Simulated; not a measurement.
```sh
dft run in.yaml --threads 2 --pin off --events-out ev --progress --plain --max-ram 4352MiB
```

```yaml
crystal:
  periodic: [false, false, false]
  atoms:
    - {symbol: C, position_ang: [-1.100849, 0.848603, -1.064515]}
    - {symbol: Si, position_ang: [0.037087, -0.978034, 0.126087]}
    - {symbol: Si, position_ang: [1.846216, -0.092427, 1.425265]}
    - {symbol: H, position_ang: [-2.061879, 0.915580, -1.580400]}
    - {symbol: H, position_ang: [-0.415559, 1.645623, -1.340843]}
    - {symbol: H, position_ang: [-1.323008, 0.896315, 0.006489]}
    - {symbol: H, position_ang: [0.413304, -1.848458, -1.019419]}
    - {symbol: H, position_ang: [-1.236794, -1.440817, 0.723407]}
    - {symbol: H, position_ang: [-0.694003, -0.102421, -1.491791]}
    - {symbol: H, position_ang: [1.639105, 1.238707, 0.720828]}
basis:
  gaussian: {orbitals: def2-TZVPP}
total_charge: 1
hamiltonian: {xc: r2scan, dispersion: d4}
```

Work out the structure from the coordinates.

It has 10 atoms: 1 carbon, 7 hydrogen and 2 silicon (CH7Si2(+)). Judged by distances it falls into 2 fragments: CH4, Si2H3. The point group is C1. Coordination, clear cases only: 1 C tetrahedral; 1 Si bent.

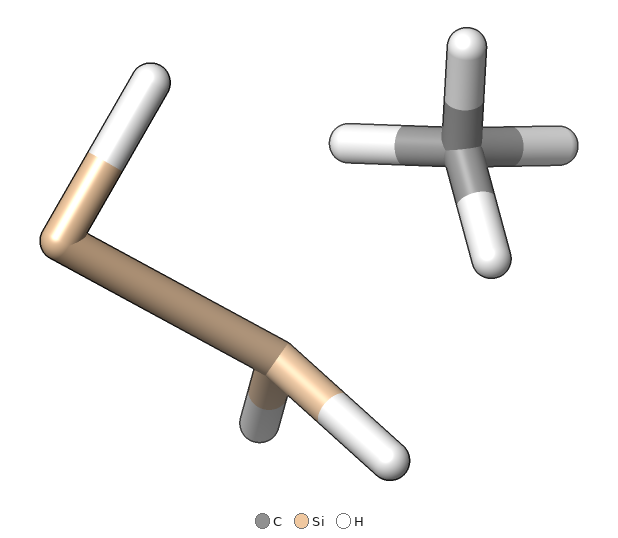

The r2SCAN-D4/def2-TZVPP run behind this (10 atoms in its input) took 7 s on 2 threads of Intel Xeon Platinum 8175M. The host was shared, and the program was a development build.
